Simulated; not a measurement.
## SbP (model cell, started as wurtzite), mode at q = (0, -0.5, 0) of 55.6i cm⁻¹, pattern of space group no. 33: energy from the parent against largest atomic shift, fitted and tested on a withheld row

System: SbP (model cell, started as wurtzite), mode at q = (0, -0.5, 0) of 55.6i cm⁻¹, pattern of space group no. 33, 4 Sb and 4 P in the cell. Cell as run: a = 4.780, b = 5.872, c = 8.278 Å, angles 90.0, 90.0, 90.0°, 8 atoms. From the study “SbP (model cell, started as wurtzite): following an unstable mode”.

Method: DFT PBE, scalar-relativistic, plane waves, PAW. Settings shared by all rows: cutoff 420 eV, Methfessel-Paxton occupations, smearing width 0.15 eV. Each path keeps the symmetry of its pattern, so a lower phase may lie along a pattern not tried. The volume moved by more than a tenth on the k mesh of the start, so the energy gain is rough. Spin-orbit coupling is left out, which can matter for the heavy elements here. The starting cell was built on a prototype and not taken from a measurement, so the phase need not exist.

Computed values, one withheld:

```csv
largest atomic shift (Å),energy from the parent (meV/atom)
0,0.00
0.04,?
0.08,-0.36
0.14,-1.03
0.22,-1.13
0.32,2.64
0.45,17.89
```

**Question.** Fit the rows given and predict the energy from the parent at largest atomic shift = 0.04 Å.

**Law.** Measured from the parent, where it is zero, the energy is expanded in even powers of the amplitude, as for a mode whose two signs are alike. In symbols, E = c2 u² + c4 u⁴ + c6 u⁶, with energy from the parent in meV/atom.

**Fit.** Least squares on 5 rows gives c2 = -75.0268, c4 = 1164.62 and c6 = -1767.05.

```csv
largest atomic shift (Å),computed,fit,computed − fit
0.08,-0.36,-0.433,0.073
0.14,-1.03,-1.036,0.006
0.22,-1.13,-1.103,-0.027
0.32,2.64,2.632,0.008
0.45,17.89,17.891,-0.001
```

The quadratic term is negative, so the parent is unstable along this mode; the fit's minimum lies at u = 0.187 Å, 1.28 meV/atom down.

**Prediction.** At largest atomic shift = 0.04 Å the law predicts -0.117 meV/atom. The computed value is -0.08 meV/atom, 0.037 above the prediction. The row lies between zero, where the law vanishes, and the first fitted row, so this is an interpolation. The miss is about equal to the rms residual of the fit, 0.035.

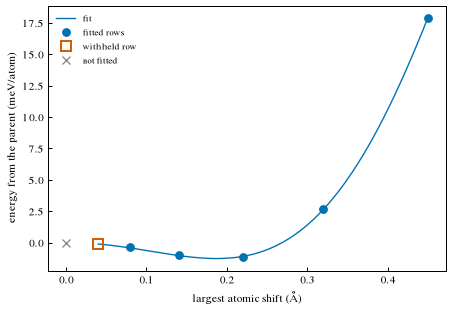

The rows, the fitted law and the withheld row.

Wall times in the study that this comes from, which may hold more runs than are used here (PBE, SbP, cutoff 420 eV), all on 4 threads of Arm Neoverse V2, shared host:

| run | atoms | k-mesh | q-mesh | runs | wall time |
| --- | --- | --- | --- | --- | --- |
| SCF | 4 | 6×6×4 | – | 1 | 1.5 s |
| cell relaxation | 4 | 6×6×4 | – | 1 | 20 s |
| cell relaxation | 4 | 9×9×6 | – | 1 | 21 s |
| cell relaxation | 4 | 10×10×6 | – | 1 | 21 s |
| DFPT phonons | 4 | 10×10×6 | 2×2×1 | 1 | 4 min |
| SCF | 8 | 8×6×4 | – | 8 | 16 to 83 s each |

[Logs are printed without paths, hosts, clocks, repeated set-up lines and the standing remarks that a program may print on its own settings, such as how far it seeks lower states.]

[Hosts, paths, dates, database ids (printed as entryN), source tags and the programs' standing remarks are cut or masked in the printed files.]
